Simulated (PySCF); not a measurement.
# C₈H₂₄Ga₂N₂: excited-state calculation

C₈H₂₄Ga₂N₂, computed with TDDFT wB97X-D/def2-SVPD, vertical, gas phase, core orbitals frozen in the response (PySCF 2.14.0).

The geometry comes from this level: PBE0-D3(BJ)/def2-SVP. It belongs to a series of runs on one base structure; here: bridge NH2.

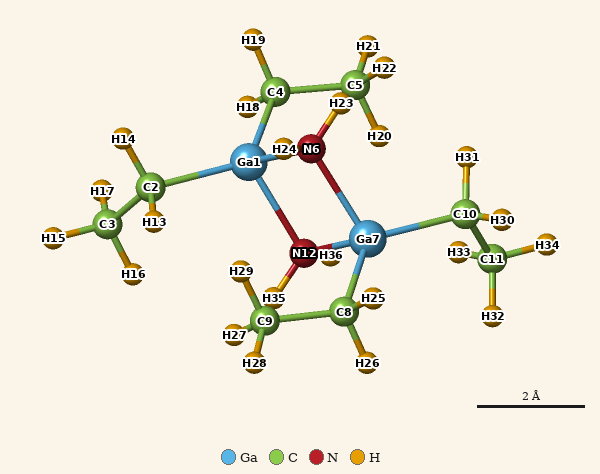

The structure (ball-and-stick view, seen at a tilt; atoms are numbered from 1 in the order of the input). Sticks mark near contacts. Bond lengths as drawn: C–C 1.53 Å, C–Ga 1.98 to 1.99 Å, C–H 1.10 Å, Ga–N 2.03 Å and H–N 1.02 Å.

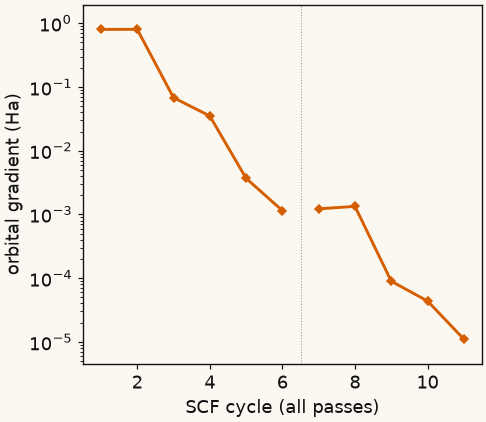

Convergence of the self-consistent field: orbital gradient against the SCF cycle. The dotted line marks the change from a coarse to the final integration grid. The first 6 cycles use a coarse grid, the final grid takes over at cycle 7, and the field converges after 11 cycles in all.

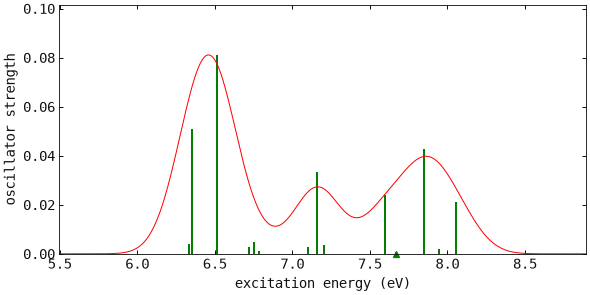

Computed excitations as sticks (degenerate states added up, dark ones marked on the axis), with a Gaussian envelope of 0.35 eV full width at half maximum, scaled to the tallest. Of the 15 states the lowest lies at 6.34 eV (f = 0.004); the strongest line is at 6.51 eV, or 190 nm (f = 0.081).

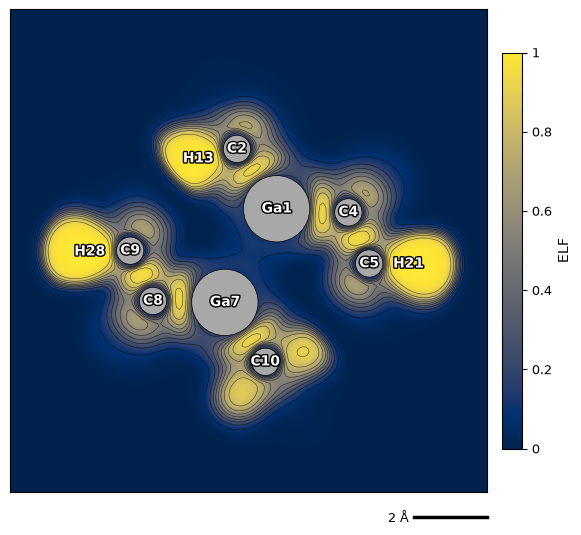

ELF on the plane of atoms C8, Ga7 and C10. Grey discs, where drawn, cover atomic cores. The section cuts through Ga, C and H sites. C–Ga (1.98 Å): the ELF peaks at about 0.95 in the valence shell of C, 0.7 Å from its nucleus, and is about 0.60 at the midpoint.

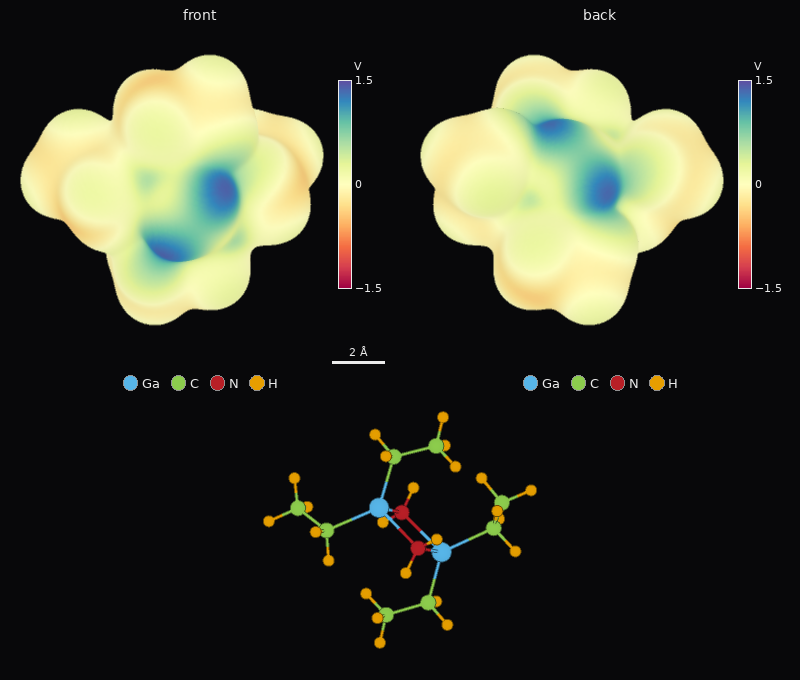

The electrostatic potential painted on the density surface at 0.001 e/bohr³, seen at a tilt and from behind; the colour scale runs from red (negative) to blue (positive). The bare structure is drawn below in the same view. A positive charge is drawn to the negative regions and a negative charge to the positive ones. Its dipole moment is 0.35 D.

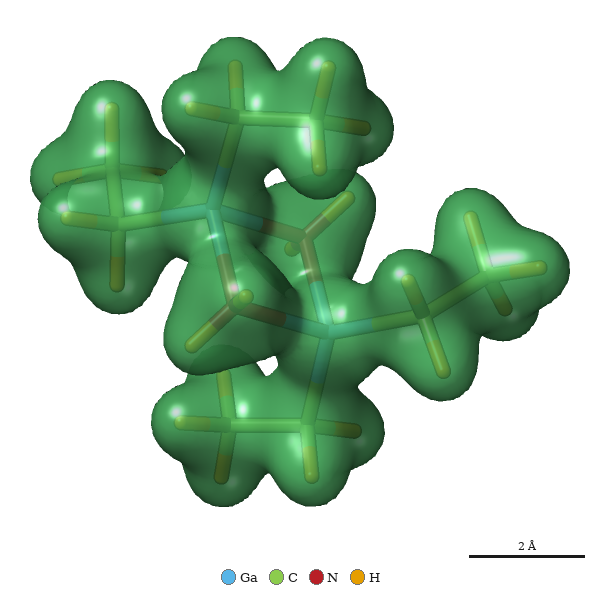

Isosurface of the electron density at 0.3 e/Å³ (green), seen at a tilt. At this value the surface is in one piece. On the grid the lowest density along these lines, outside the cores, is 1.6 e/Å³ (C–C, 1.53 Å), 0.77 e/Å³ (C–Ga, 1.98 Å), 0.57 e/Å³ (Ga–N, 2.03 Å) and 2.2 e/Å³ (N–H, 1.02 Å).

The input that produced these results follows, with the program's output.

**Input**
```
{"job": {"kind": "uv", "xc": "wB97X-D", "basis": "def2-SVPD", "ip": false, "nstates": 15}, "charge": 0, "multiplicity": 1}
Ga     1.094317     0.889930     0.413372
C      2.938624     0.156718     0.395694
C      3.420100    -0.323391     1.762844
C      0.492252     2.533943     1.351160
C     -0.999685     2.832795     1.234409
N      0.314875     0.839807    -1.457390
Ga    -0.998654    -0.637635    -1.007037
C     -0.461393    -2.319043    -1.918485
C      1.021300    -2.667323    -1.832978
C     -2.846076     0.095120    -0.935341
C     -3.676128    -0.404438     0.244613
N     -0.192286    -0.615372     0.852699
H      2.979094    -0.672262    -0.332476
H      3.624364     0.928761     0.004801
H      4.444853    -0.732061     1.735143
H      2.773913    -1.119397     2.170586
H      3.420529     0.491141     2.506026
H      0.778041     2.438549     2.413792
H      1.081058     3.386747     0.970706
H     -1.621285     2.010422     1.626553
H     -1.297279     3.741985     1.784334
H     -1.310856     2.982210     0.187160
H     -0.122093     1.710255    -1.757800
H      0.994125     0.593304    -2.176451
H     -0.775946    -2.251717    -2.975046
H     -1.068776    -3.137576    -1.492390
H      1.367716    -2.760138    -0.789871
H      1.265676    -3.621013    -2.331498
H      1.655081    -1.896252    -2.302405
H     -3.353381    -0.155826    -1.882909
H     -2.789200     1.197344    -0.911875
H     -3.770328    -1.503102     0.246622
H     -3.226940    -0.123431     1.212456
H     -4.700969     0.004442     0.246567
H      0.265199    -1.487061     1.116963
H     -0.860911    -0.406535     1.592993
```

The first line tells a small driver script what to run in PySCF; the rest is the geometry in Å.

Launched with:
```bash
OMP_NUM_THREADS=2 python <driver script> task.json out
```

**What the program printed**
```
coarse grid: 125840 points
cycle   1  E = -4277.7204377038  dE = -2.649e-01  |g| = 8.020e-01  |ddm| = 1.223e+01
cycle   2  E = -4277.7466606923  dE = -2.622e-02  |g| = 8.051e-01  |ddm| = 3.002e+00
cycle   3  E = -4277.8439517410  dE = -9.729e-02  |g| = 6.811e-02  |ddm| = 2.108e+00
cycle   4  E = -4277.8447090457  dE = -7.573e-04  |g| = 3.508e-02  |ddm| = 2.411e-01
cycle   5  E = -4277.8450114395  dE = -3.024e-04  |g| = 3.690e-03  |ddm| = 1.075e-01
cycle   6  E = -4277.8450170765  dE = -5.637e-06  |g| = 1.146e-03  |ddm| = 2.432e-02
final grid: 267160 points
cycle   7  E = -4277.8450582537  dE = -2.859e-06  |g| = 1.223e-03  |ddm| = 5.593e-02
cycle   8  E = -4277.8450583148  dE = -6.107e-08  |g| = 1.337e-03  |ddm| = 6.885e-03
cycle   9  E = -4277.8450585786  dE = -2.638e-07  |g| = 8.936e-05  |ddm| = 3.105e-03
cycle  10  E = -4277.8450585827  dE = -4.095e-09  |g| = 4.363e-05  |ddm| = 6.700e-04
cycle  11  E = -4277.8450585833  dE = -6.730e-10  |g| = 1.103e-05  |ddm| = 2.494e-04
converged SCF energy = -4277.8450585833

Static polarisability (au): isotropic 166.012, principal 141.277 172.665 184.093

Singlet excitations
state   eV       nm        f      main configurations
  1   6.3358    195.7   0.00392   H->L 0.72, H-1->L+1 0.17
  2   6.3522    195.2   0.05077   H-1->L 0.70, H->L+1 0.17
  3   6.5141    190.3   0.08112   H-2->L 0.77
  4   6.7201    184.5   0.00267   H->L+2 0.55, H-1->L+2 0.24
  5   6.7553    183.5   0.00491   H-2->L+2 0.36, H-1->L+2 0.35, H->L+2 0.09
  6   6.7874    182.7   0.00101   H-2->L+2 0.45, H-1->L+2 0.20, H->L+2 0.16
  7   7.1035    174.5   0.00286   H-2->L+1 0.21, H-1->L+3 0.18, H->L+4 0.16
  8   7.1619    173.1   0.03345   H->L+1 0.39, H-1->L+4 0.26, H-1->L 0.10
  9   7.2058    172.1   0.00364   H-1->L+1 0.26, H-2->L+1 0.23, H->L+4 0.12
 10   7.5978    163.2   0.02402   H->L+3 0.48
 11   7.6656    161.7   0.00091   H-1->L+3 0.39, H-2->L+1 0.33
 12   7.8504    157.9   0.03843   H-2->L+4 0.51, H-3->L+1 0.16, H->L+3 0.09
 13   7.8518    157.9   0.00437   H-2->L+3 0.44, H-3->L+2 0.13, H-1->L+6 0.08
 14   7.9439    156.1   0.00181   H-3->L+2 0.20, H-2->L+3 0.17, H-1->L+6 0.15
 15   8.0576    153.9   0.02100   H-4->L 0.47, H->L+6 0.20

Triplet excitations (Tamm-Dancoff, eV): 6.2024 6.2115 6.3461 6.5960
```

**Summary**

```tsv
quantity	value
outcome	converged
total energy	−4277.845059 hartree
HOMO	−8.58 eV
LUMO	1.25 eV
dipole moment	0.35 D
mean polarisability	166.01 a.u.
lowest singlet excitation	6.34 eV
hardware	2 CPU threads, shared host
wall time	4.3 min (CPU time 9 min)
peak memory	4.5 GiB
```

**Notes**

Spin–orbit coupling is left out, which matters for the heavy atoms.

Hardware: 2 threads of Intel Xeon 6975P-C. The machine was shared with other jobs.
